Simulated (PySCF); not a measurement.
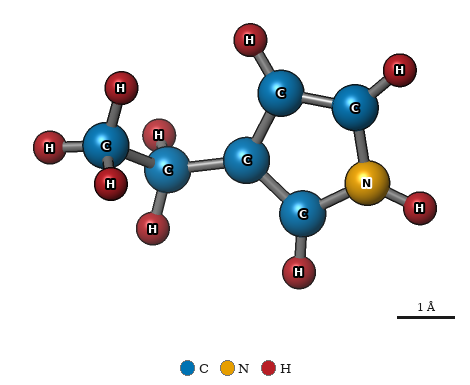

Figure 1. The structure as given in the input (ball-and-stick view, seen at a tilt). Bond lengths as drawn: C–C 1.36 to 1.52 Å, C–H 1.07 to 1.13 Å, C–N 1.35 to 1.38 Å and H–N 1.03 Å.

# C6H9N: NMR shielding calculation

The run: NMR shielding calculation of C6H9N. Method and program: GIAO PBE0/pcSseg-1 NMR shielding, non-relativistic, gas phase (PySCF 2.14.0).

The geometry comes from this level: GFN2-xTB, MD frame at 1849.5 fs, 150 K. Figures and captions count atoms from 1; the log counts them from 0 in places.

### Input
```
{"job": {"kind": "nmr", "xc": "PBE0", "basis": "pcSseg-1", "pop": false}, "charge": 0, "multiplicity": 1}
C      1.608967    -1.002180    -0.465822
C      0.268280    -1.299029    -1.126508
C     -0.908393    -0.614612    -0.583860
C     -1.341505    -0.599865     0.764042
C     -2.487279     0.128093     0.856114
N     -2.768838     0.582139    -0.411751
C     -1.837775     0.115606    -1.271204
H      1.474225    -1.054793     0.657498
H      2.401393    -1.634368    -0.838432
H      1.796067     0.030573    -0.674172
H      0.106610    -2.398947    -1.040842
H      0.447862    -1.085505    -2.188825
H     -0.848949    -1.223282     1.497354
H     -3.122656     0.340890     1.713141
H     -3.636374     1.076550    -0.661455
H     -1.853517     0.358229    -2.313727
```

The first line tells a small driver script what to run in PySCF; the rest is the geometry in Å.

Run on 1 CPU thread, shared host.

Run as:
```bash
OMP_NUM_THREADS=1 python <driver script> task.json out
```

### Log
```
coarse grid: 13160 points
cycle   1  E = -288.3091199083  dE =  1.209e+00  |g| = 4.684e-01  |ddm| = 3.649e+00
cycle   2  E = -288.2650795085  dE =  4.404e-02  |g| = 6.312e-01  |ddm| = 1.215e+00
cycle   3  E = -288.3683350791  dE = -1.033e-01  |g| = 1.235e-01  |ddm| = 7.581e-01
cycle   4  E = -288.3717198362  dE = -3.385e-03  |g| = 3.261e-02  |ddm| = 1.233e-01
cycle   5  E = -288.3719595139  dE = -2.397e-04  |g| = 6.347e-03  |ddm| = 3.275e-02
cycle   6  E = -288.3719664524  dE = -6.938e-06  |g| = 2.873e-03  |ddm| = 6.990e-03
final grid: 126592 points
cycle   7  E = -288.4111175481  dE = -3.140e-05  |g| = 9.691e-03  |ddm| = 3.430e-02
cycle   8  E = -288.4111058483  dE =  1.170e-05  |g| = 1.226e-02  |ddm| = 1.914e-02
cycle   9  E = -288.4111400544  dE = -3.421e-05  |g| = 9.871e-04  |ddm| = 1.025e-02
cycle  10  E = -288.4111402781  dE = -2.237e-07  |g| = 2.483e-04  |ddm| = 9.790e-04
cycle  11  E = -288.4111402911  dE = -1.304e-08  |g| = 8.924e-05  |ddm| = 2.883e-04
cycle  12  E = -288.4111402929  dE = -1.760e-09  |g| = 2.689e-05  |ddm| = 1.001e-04
cycle  13  E = -288.4111402931  dE = -1.781e-10  |g| = 4.066e-06  |ddm| = 2.765e-05
```

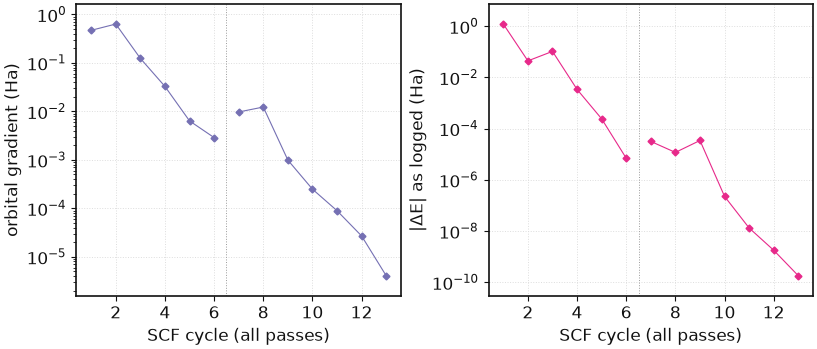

Figure 2. Convergence of the self-consistent field: orbital gradient and size of the energy change against the SCF cycle. The dotted line marks the change from a coarse to the final integration grid. The first 6 cycles use a coarse grid, the final grid takes over at cycle 7, and the field converges after 13 cycles in all.

```
converged SCF energy = -288.4111402931

GIAO shielding tensors (ppm)
atom      isotropic    diamagn.    paramagn.     s11        s22        s33       span
  0 C      164.870     251.342     -86.473    147.951    164.390    182.268     34.317
  1 C      162.281     241.898     -79.616    153.135    160.329    173.380     20.245
  2 C       57.634     257.351    -199.717    -17.378     33.869    156.410    173.788
  3 C       72.910     249.499    -176.589     -5.870     59.159    165.440    171.310
  4 C       66.608     254.235    -187.627     -4.240     65.533    138.530    142.771
  5 N      101.271     328.852    -227.582     18.889    108.738    176.184    157.295
  6 C       69.002     250.783    -181.781     -3.126     74.020    136.111    139.238
  7 H       29.219      30.693      -1.475     23.972     29.443     34.241     10.269
  8 H       30.337      29.815       0.522     26.057     27.507     37.448     11.391
  9 H       30.707      32.342      -1.635     26.883     29.436     35.803      8.920
 10 H       28.394      27.830       0.564     23.699     27.141     34.343     10.645
 11 H       29.068      29.768      -0.700     23.298     29.332     34.574     11.276
 12 H       25.145      32.148      -7.003     22.053     25.228     28.153      6.100
 13 H       24.691      29.767      -5.076     21.525     25.039     27.509      5.984
 14 H       23.831      28.467      -4.637     17.634     23.122     30.736     13.102
 15 H       25.263      32.202      -6.939     22.025     26.315     27.450      5.425
```

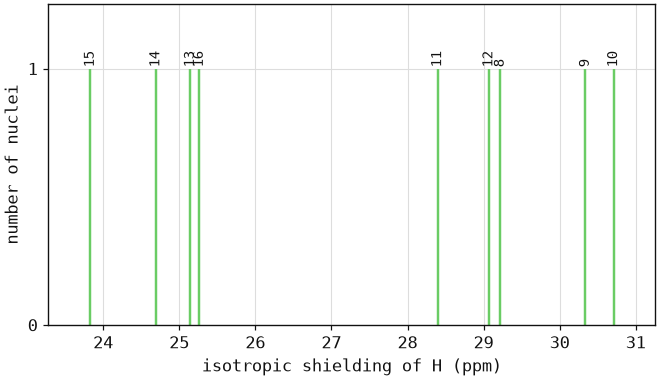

Figure 3. Isotropic shieldings of the hydrogen nuclei in this fixed geometry, labelled by atom number; shielding grows to the right, so chemical shift grows to the left. The least shielded is H15 (23.8 ppm), the most shielded H10 (30.7 ppm).

### Summary

- outcome: converged
- total energy: −288.411140 hartree
- HOMO: −5.98 eV
- LUMO: 1.17 eV
- dipole moment: 1.89 D
- isotropic shielding, C: 57.6 to 164.9 ppm
- isotropic shielding, N: 101.3 ppm
- isotropic shielding, H: 23.8 to 30.7 ppm
- wall time: 15 s
- peak memory: 0.76 GiB

Hardware: one thread of AMD EPYC 7B13. The machine was shared with other jobs.
